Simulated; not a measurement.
# Quasiparticle gap of InSe/InSe/InSe (GaSe type multilayer)

Wanted: the gap of InSe/InSe/InSe (GaSe type multilayer) with a many-body correction, and the time that it takes.

Calculated with an electronic-structure code; PBEsol, then G0W0 on it, plane waves, PAW.

### 1. The starting structure

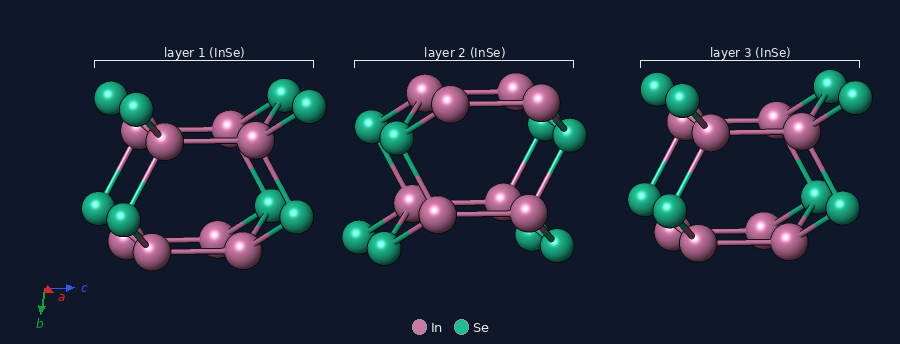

The starting structure, seen from the side, with the c axis across the page (indium pink, selenium teal). 2×2×1 cells are drawn.

The cell holds 12 atoms: 6 In and 6 Se. Cell: a = 4.090 Å, b = 4.090 Å, c = 71.800 Å, α = 90.0°, β = 90.0°, γ = 120.0°. Regions: layer 1 (InSe), 4 atoms (2 In and 2 Se); layer 2 (InSe), 4 atoms (2 In and 2 Se); layer 3 (InSe), 4 atoms (2 In and 2 Se). Vacuum lies along c.

The start is a generated structure, not a measured one. At the settings of the band run the largest force is still 0.06 eV/Å. The default PAW set here is soft_2. Its files were made with PBE. The Coulomb interaction is cut off across the vacuum.

### 2. Relaxing the structure

The structure is relaxed first.

This step: DFT, PBEsol-D3(BJ), plane waves, PAW.

The input, input.yaml:

```yaml
crystal:
  lattice:
    - [4.09, 0.0, 0.0]
    - [-2.045, 3.5420439015, 0.0]
    - [0.0, 0.0, 71.8]
  atoms:
    - { symbol: In, position: [0.3333333333, 0.6666666667, 0.4018105849] }
    - { symbol: In, position: [0.3333333333, 0.6666666667, 0.362534819] }
    - { symbol: Se, position: [0.6666666667, 0.3333333333, 0.4194986072] }
    - { symbol: Se, position: [0.6666666667, 0.3333333333, 0.3448467967] }
    - { symbol: In, position: [0.6666666667, 0.3333333333, 0.519637883] }
    - { symbol: In, position: [0.6666666667, 0.3333333333, 0.480362117] }
    - { symbol: Se, position: [0.3333333333, 0.6666666667, 0.5373259053] }
    - { symbol: Se, position: [0.3333333333, 0.6666666667, 0.4626740947] }
    - { symbol: In, position: [0.3333333333, 0.6666666667, 0.637465181] }
    - { symbol: In, position: [0.3333333333, 0.6666666667, 0.5981894151] }
    - { symbol: Se, position: [0.6666666667, 0.3333333333, 0.6551532033] }
    - { symbol: Se, position: [0.6666666667, 0.3333333333, 0.5805013928] }
  periodic: [true, true, false]
kpoints:
  mp_grid: { grid: [6, 6, 1] }
hamiltonian:
  xc: pbesol
  dispersion: d3bj
scf:
  occupations: { method: fermi_dirac, width: 0.02 }
relax:
  f_tol: 0.01
  max_steps: 100
  cell: {}
```

On the command line:

```sh
$ dft run input.yaml --threads 3 --pin off --max-ram 92160MiB --backend cuda --events-out ev --progress --plain --runs-dir out --devices 1 --max-vram 13GiB
```

Numbers of over 12 decimals in the logs are rounded to 6 here.

The log of the run:

```text
GPUs: using 1 of 1 available (devices: 1).
Engine: dft, x86_64-unknown-linux-gnu
Pseudopotentials: kind: paw
Pseudopotential: In, paw, valence charge 13, recommended cutoff 420 eV (normal), In.paw
Pseudopotential: Se, paw, valence charge 16, recommended cutoff 420 eV (normal), Se.paw
Functional definition: PBEsol
  exchange = pbesol_x
  correlation = pbesol_c
device memory: the entry about to start is reckoned to put 6.7 GiB on a device that reports 23.8 GiB free (of which the cap on the GPU budget leaves the run 13.0 GiB)
GPU FFT provider: cuFFT
GPU libraries: cuBLAS 13.8.2, cuFFT 12.4.0, cuSOLVER 12.3.4
Crystal: 12 atoms, lattice volume = 1040.164 Å³
Basis set: ecut = 420 eV, 20219 PW (Γ), exchange–correlation on 60×60×960 points (8 copies of the dense FFT grid, shifted against one another)
Bands: 105, of which v1, the nominal top of the filled ones, is band 87 counted from 1 (86 counted from 0)
Symmetry: 12 space group operations
Space group: P-6m2 (ITA 187), of the structure as read, at distance tolerance 1.0e-4 Å
k-points: 7 of 36 (time reversal used)
Non-local potential: In, projectors of the file, l = 0: 2, l = 1: 2, l = 2: 2, l = 3: 2
Non-local potential: Se, projectors of the file, l = 0: 2, l = 1: 2, l = 2: 3, l = 3: 1
PAW form: soft (Blöchl's): semilocal exchange-correlation on the pseudo side does not see the compensation charge
PAW frozen core: In, regenerated for the run's functional, and the local potential with it (the file was generated under x = pbe(κ = 0.804, μ = 0.219515), c = pbe(β = 0.066725))
PAW frozen core: Se, regenerated for the run's functional, and the local potential with it (the file was generated under x = pbe(κ = 0.804, μ = 0.219515), c = pbe(β = 0.066725))
PAW one-centre angular grid: In, 590 points (default); XC on 64 Gauss nodes
PAW one-centre angular grid: Se, 590 points (default); XC on 64 Gauss nodes
Initial density: superposition of atomic densities (neutral atoms: chi_scale 0, normalization atom), corrected by the library's trained network
Initial wavefunctions: pseudopotential atomic-orbital guess
GPU buffer pool allocated for 432000 grid points (all kernels)
GPU transforms: local potential and band sums: pruned to the plane-wave sphere, on 27×27×480
Functional: x = pbesol(κ = 0.804, μ = 0.123457), c = pbesol(β = 0.046)
SCF iter   1: F=—  HF=-65706.308063 eV  |F-HF|=—  |Δ(HF+E_count)|=         —  Δρ=2.52e-3  dr2=2.04e-1  ethr=1.77e-3  ⟨swp⟩=9.1  Hψ=3465  notcnv=0  defer=18
preconditioner: auto → Resta (q_TF=auto, 2.025 Å⁻¹)  ε∞=1.8  [insulator: Δε(μ)=0.641 eV  Ē_g=13.665 eV  σ=0.020 eV  W_gap=1.00  n_scr=184 (ndim 8)  ℏωp=12.3 eV  f_vac=0.646  D(μ)=0.00/eV (n_scr^D=0)  ε∞_Penn≈1.8  vacuum switching on, ρ_ref=1.4e-2 e/Å³]
SCF iter   2: F=—  HF=-65706.307734 eV  |F-HF|=—  |Δ(HF+E_count)|=   3.29e-4  Δρ=1.63e-3  dr2=3.49e-1  ethr=1.17e-4  ⟨swp⟩=3.7  Hψ=1430  notcnv=0  defer=81
SCF iter   3: F=—  HF=-65706.282694 eV  |F-HF|=—  |Δ(HF+E_count)|=   2.50e-2  Δρ=8.85e-4  dr2=1.09e-1  ethr=1.17e-4  ⟨swp⟩=3.1  Hψ=826  notcnv=0  defer=81
SCF iter   4: F=—  HF=-65706.273116 eV  |F-HF|=—  |Δ(HF+E_count)|=   9.58e-3  Δρ=3.64e-4  dr2=4.20e-3  ethr=6.27e-5  ⟨swp⟩=2.3  Hψ=903  notcnv=0  defer=81
SCF iter   5: F=—  HF=-65706.273383 eV  |F-HF|=—  |Δ(HF+E_count)|=   2.67e-4  Δρ=1.57e-4  dr2=3.64e-4  ethr=2.42e-6  ⟨swp⟩=2.9  Hψ=1092  notcnv=0  defer=81
SCF iter   6: F=—  HF=-65706.273837 eV  |F-HF|=—  |Δ(HF+E_count)|=   4.54e-4  Δρ=4.70e-5  dr2=5.25e-5  ethr=2.09e-7  ⟨swp⟩=3.0  Hψ=1193  notcnv=0  defer=81
SCF iter   7: F=—  HF=-65706.273806 eV  |F-HF|=—  |Δ(HF+E_count)|=   3.08e-5  Δρ=1.57e-5  dr2=8.54e-6  ethr=3.02e-8  ⟨swp⟩=2.9  Hψ=1207  notcnv=0  defer=81
SCF iter   8: F=—  HF=-65706.273807 eV  |F-HF|=—  |Δ(HF+E_count)|=   3.62e-7  Δρ=6.71e-6  dr2=2.11e-6  ethr=4.91e-9  ⟨swp⟩=2.9  Hψ=1148  notcnv=0  defer=81
SCF iter   9: F=—  HF=-65706.273807 eV  |F-HF|=—  |Δ(HF+E_count)|=   7.41e-9  Δρ=2.53e-6  dr2=2.16e-7  ethr=1.22e-9  ⟨swp⟩=2.6  Hψ=935  notcnv=0  defer=81
SCF iter  10: F=-65706.273807 eV  HF=-65706.273807 eV  |F-HF|=9.59e-9  |Δ(HF+E_count)|=   4.06e-8  Δρ=7.24e-7  dr2=1.04e-8  ethr=5.75e-11  ⟨swp⟩=5.9  Hψ=2735  notcnv=0
SCF 1 converged in 10 iterations: F = -65706.273807 eV  dr2 = 1.04e-8
  greatest PAW one-centre occupation: 1.000 electrons in one spin orbital (limit 2), on the Se atom at site 7 (counted from 0), in its partial waves of l = 2
relax step   1: F+E_penalty+E_count = -65706.27380687 eV  Δ(F+E_penalty+E_count) = +0.000e0 eV  max|allowed force component| = 3.099e-1 eV/Å  Δτ_max = 0.0000 Å  P = -8.905 N/m  Ω = 1040.164 Å³  fix = [c, alpha, beta]  reactions: c +0.000 N/m  (10 SCF iters, dr2 threshold 1.00e-7 eV, accepted)
[...]
relax step   2: F+E_penalty+E_count = -65706.48784060 eV  Δ(F+E_penalty+E_count) = -2.140e-1 eV  max|allowed force component| = 3.705e-1 eV/Å  Δτ_max = 0.1903 Å  P = +2.071 N/m  Ω = 967.099 Å³  energy of the carried Pulay correction = +4.402e-3 eV  fix = [c, alpha, beta]  reactions: c +0.000 N/m  (9 SCF iters, dr2 threshold 1.20e-6 eV, accepted)
[...]
relax step   3: F+E_penalty+E_count = -65706.58699319 eV  Δ(F+E_penalty+E_count) = -9.915e-2 eV  max|allowed force component| = 1.872e-1 eV/Å  Δτ_max = 0.1912 Å  P = +0.057 N/m  Ω = 959.081 Å³  energy of the carried Pulay correction = +4.919e-3 eV  fix = [c, alpha, beta]  reactions: c +0.000 N/m  (9 SCF iters, dr2 threshold 1.20e-6 eV, accepted)
[...]
relax step   4: F+E_penalty+E_count = -65706.61171455 eV  Δ(F+E_penalty+E_count) = -2.472e-2 eV  max|allowed force component| = 3.549e-2 eV/Å  Δτ_max = 0.1511 Å  P = -0.084 N/m  Ω = 973.472 Å³  energy of the carried Pulay correction = +3.996e-3 eV  fix = [c, alpha, beta]  reactions: c -0.000 N/m  (9 SCF iters, dr2 threshold 1.20e-6 eV, accepted)
[...]
relax step   5: F+E_penalty+E_count = -65706.61215313 eV  Δ(F+E_penalty+E_count) = -4.386e-4 eV  max|allowed force component| = 7.664e-3 eV/Å  Δτ_max = 0.0312 Å  P = +0.101 N/m  Ω = 971.993 Å³  energy of the carried Pulay correction = +4.090e-3 eV  fix = [c, alpha, beta]  reactions: c +0.000 N/m  (8 SCF iters, dr2 threshold 7.87e-8 eV, accepted)
[...]
relax step   6: F+E_penalty+E_count = -65706.61223086 eV  Δ(F+E_penalty+E_count) = -7.773e-5 eV  max|allowed force component| = 2.025e-3 eV/Å  Δτ_max = 0.0118 Å  P = -0.004 N/m  Ω = 972.446 Å³  energy of the carried Pulay correction = +4.061e-3 eV  fix = [c, alpha, beta]  reactions: c -0.000 N/m  (9 SCF iters, dr2 threshold 2.43e-9 eV, accepted)
[...]
relax step   7: F+E_penalty+E_count = -65706.60826626 eV  Δ(F+E_penalty+E_count) = +3.965e-3 eV  max|allowed force component| = 1.826e-3 eV/Å  Δτ_max = 0.0000 Å  P = -0.010 N/m  Ω = 972.446 Å³  fix = [c, alpha, beta]  reactions: c -0.000 N/m  stress off target by 1.02e-2 N/m on what of the cell is left free  SCF on the basis re-selected at this cell (its energy is not comparable with the rows above)  (8 SCF iters)
basis re-selected at this cell: Δ(F+E_penalty+E_count) = +3.965e-3 eV, ΔP = -0.007 N/m vs the last step (what re-selecting the basis moved, of the pressure what is left beyond the Pulay correction that the steps carried, after the strain that the cell walked since its last selection, with what the two solves' SCF thresholds leave and, on support functions, any second-order correction that the steps lacked; it is no measure of the basis error at this ecutwfc). The dense FFT grid was sized anew with the basis: this SCF ran on 27×27×480 points, the steps before it on 30×30×480, so part of this shift can come from that change (see relax.cell in the input reference). [rest of the remark cut]
SCF converged after 8 iterations
Free energy (F): -65706.608266 eV
Harris-Foulkes:  -65706.608266 eV  (|F-HF|=4.80e-10)
Internal energy: -65706.608266 eV  (E = F + TS)
E sigma→0 (E₀):  -65706.608266 eV
Fermi energy:    -5.037346 eV
--- Per-component energies (eV) ---
  E_band       = -4918.431684
  E_kinetic    = 2174.158286
  E_local      = -2014063.708188  (includes V_loc(G=0)·N_el)
  E_nonlocal   = -1345.549041
  E_hartree    = 1005007.871573
  E_xc         = -1901.047320
  E_vxc        = -1188.063717  (∫ρ·V_xc dr)
  E_paw        = -35712.049608  (= ΣΔE_a)
  E_vpaw       = -511.008074  (= ΣTr[D̂ρ^β])
  E_aug_tail   = -0.003434  (compensation charges beyond the density's cutoff)
  E_ewald      = 980129.529593
  E_disp       = -3.276245  (pairwise vdW)
  E_core_change = 7.466118  (= ΣΔE_core)
  E_smearing   = -0.000000  (= −TS)
  E_closure    = 0.000000  (closes the sum)
  Σ components = -65706.608266   (vs F -65706.608266, Δ=0.00e0)
--- Forces (eV/Å), atoms counted from 1 ---
  atom   1  In     0.00000000    -0.00000000     0.00056873
  atom   2  In     0.00000000    -0.00000000    -0.00176388
  atom   3  Se     0.00000000     0.00000000     0.00030465
  atom   4  Se    -0.00000000     0.00000000     0.00150634
  atom   5  In     0.00000000     0.00000000     0.00031755
  atom   6  In    -0.00000000     0.00000000    -0.00031755
  atom   7  Se     0.00000000    -0.00000000     0.00182648
  atom   8  Se     0.00000000    -0.00000000    -0.00182648
  atom   9  In     0.00000000    -0.00000000     0.00176388
  atom  10  In     0.00000000    -0.00000000    -0.00056873
  atom  11  Se    -0.00000000     0.00000000    -0.00150634
  atom  12  Se     0.00000000     0.00000000    -0.00030465
  max |Σ_I F_I| component: 2.54e-17 eV/Å
--- 2D stress c σ (N/m, compression-positive) ---
       -0.010169       0.000000       0.000000
        0.000000      -0.010169      -0.000000
        0.000000      -0.000000      -0.000000
  P = ½ c Tr σ = -0.0102 N/m
--- Band table (eV; the first three rows and the last of 7) ---
  k-point 0: bands = [... 83 lower, -6.2523, -6.2523, -6.1823, -5.5573, -4.5592, -3.9990, -3.4715, -3.0182, ... 14 higher]
  k-point 1: bands = [... 83 lower, -6.5157, -6.2771, -5.9013, -5.5540, -3.4121, -3.2385, -3.0104, -2.5547, ... 14 higher]
  k-point 2: bands = [... 83 lower, -6.9918, -6.5123, -6.3918, -6.3045, -3.8163, -3.5801, -3.4696, -3.2954, ... 14 higher]
  k-point 6: bands = [... 83 lower, -7.3873, -7.0318, -6.8957, -6.8272, -3.8818, -3.6114, -3.3269, -2.8354, ... 14 higher]
  ° read free of the cell's end (the report's vacuum.weakly_bound_levels)
--- Relaxed structure (6 steps of the walk, 6 accepted, 1 SCFs on fresh bases) ---
  F+E_penalty+E_count = -65706.60826626 eV   max|allowed force component| = 1.826e-3 eV/Å   (the final SCF, on the basis selected at the relaxed cell)
  cell:  # Å, volume = 972.4461 Å³
    - [3.954624, -1.5029723897324777e-17, 0]
    - [-1.977312, 3.424805, 0]
    - [0, 0, 71.8]
  atoms:
    - { symbol: In, position: [0.333333, 0.666667, 0.405570] }
    - { symbol: In, position: [0.333333, 0.666667, 0.367242] }
    - { symbol: Se, position: [0.666667, 0.333333, 0.423584] }
    - { symbol: Se, position: [0.666667, 0.333333, 0.349173] }
    - { symbol: In, position: [0.666667, 0.333333, 0.519148] }
    - { symbol: In, position: [0.666667, 0.333333, 0.480852] }
    - { symbol: Se, position: [0.333333, 0.666667, 0.537146] }
    - { symbol: Se, position: [0.333333, 0.666667, 0.462854] }
    - { symbol: In, position: [0.333333, 0.666667, 0.632758] }
    - { symbol: In, position: [0.333333, 0.666667, 0.594430] }
    - { symbol: Se, position: [0.666667, 0.333333, 0.650827] }
    - { symbol: Se, position: [0.666667, 0.333333, 0.576416] }
```

Elapsed: 39 s, on 1 × NVIDIA H100 80GB HBM3 (shared by 6 runs) with 3 threads of AMD EPYC 7R13 (Zen 3), shared host; peak memory 1.2 GiB.

The steps of the relaxation:

| step | energy less that of the first step (eV) | largest force component (eV/Å) | volume (Å³) |
| --- | --- | --- | --- |
| 1 | 0.0000 | 0.3099 | 1040.16 |
| 2 | -0.2140 | 0.3705 | 967.10 |
| 3 | -0.3132 | 0.1872 | 959.08 |
| 4 | -0.3379 | 0.0355 | 973.47 |
| 5 | -0.3383 | 0.0077 | 971.99 |
| 6 | -0.3384 | 0.0020 | 972.45 |
| 7* | -0.3345 | 0.0018 | 972.45 |

Relaxation steps marked * repeat the geometry before them on a plane-wave basis chosen anew for their cell, so energy and pressure can jump there.

The run keeps the 12 symmetry operations that it works with, so distortions that break them were not tested.

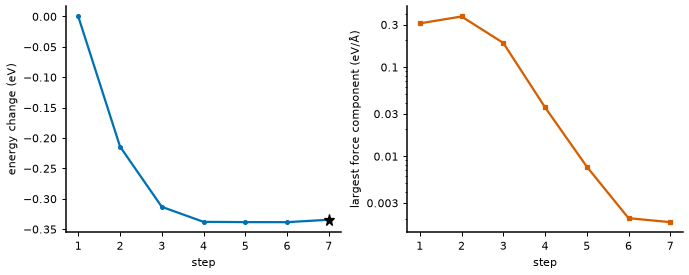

Energy and largest force along the relaxation. Stars mark steps on a basis chosen anew.

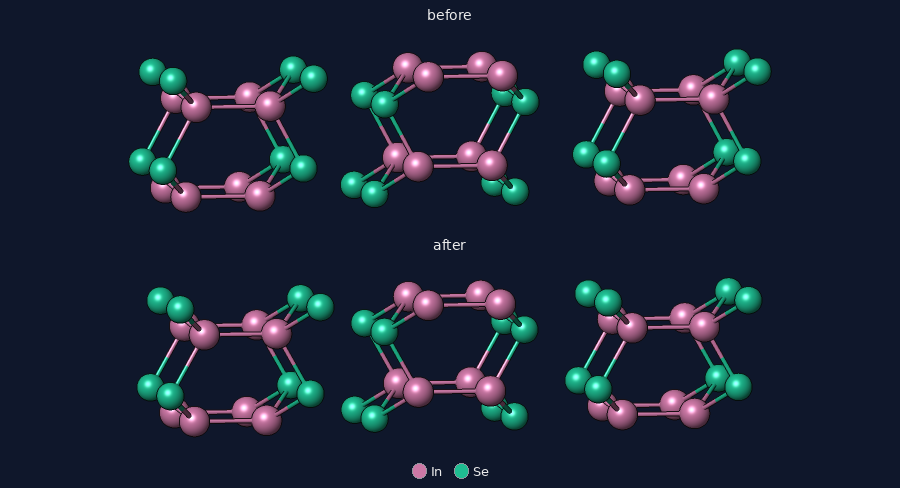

The structure before and after the relaxation, drawn at the same scale.

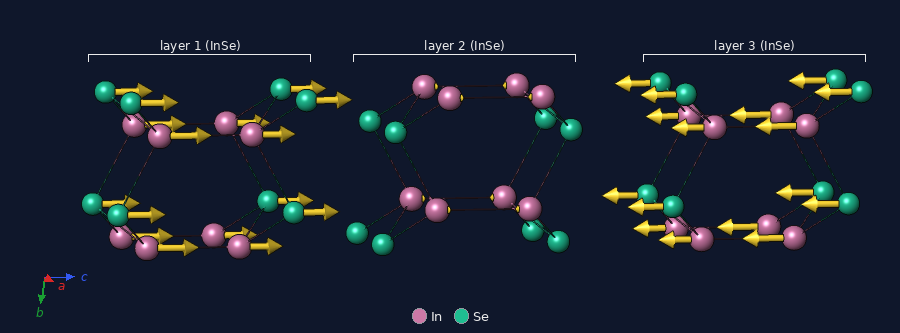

Displacements in the relaxation, exaggerated, measured against the changing cell; the longest in the cell stands for 0.34 Å. 2×2×1 cells are drawn.

| cell as run | before | after | change |
| --- | --- | --- | --- |
| a (Å) | 4.090 | 3.955 | -3.3 % |
| b (Å) | 4.090 | 3.955 | -3.3 % |

The atoms that moved most (Å, along periodic axes as changes of fractional coordinates times the final cell, across vacuum about the mean position):

| atom | dx | dy | dz | length |
| --- | --- | --- | --- | --- |
| In2 | 0.000 | 0.000 | 0.338 | 0.338 |
| In9 | 0.000 | 0.000 | -0.338 | 0.338 |
| Se4 | 0.000 | 0.000 | 0.311 | 0.311 |
| Se11 | 0.000 | 0.000 | -0.311 | 0.311 |
| Se12 | 0.000 | 0.000 | -0.293 | 0.293 |
| Se3 | 0.000 | 0.000 | 0.293 | 0.293 |
| In10 | 0.000 | 0.000 | -0.270 | 0.270 |
| In1 | 0.000 | 0.000 | 0.270 | 0.270 |

The program's warnings for this run: band table not solved further.

[end of part 1 of 3]

[Paths, hosts, dates, memory and timing lines, banners, echoed tables and standing remarks are left out of the program output.]

[Logs are printed without paths, hosts, clocks, repeated set-up lines and the standing remarks that a program may print on its own settings, such as how far it seeks lower states.]

[Runs of the session that timed out or met a known fault of the program may be left out.]

[Cells called generated may have been cut or substituted from an entry of the Crystallography Open Database or the Materials Project.]

[Hosts, paths, dates, database ids (printed as entryN), source tags and the programs' standing remarks are cut or masked in the printed files.]
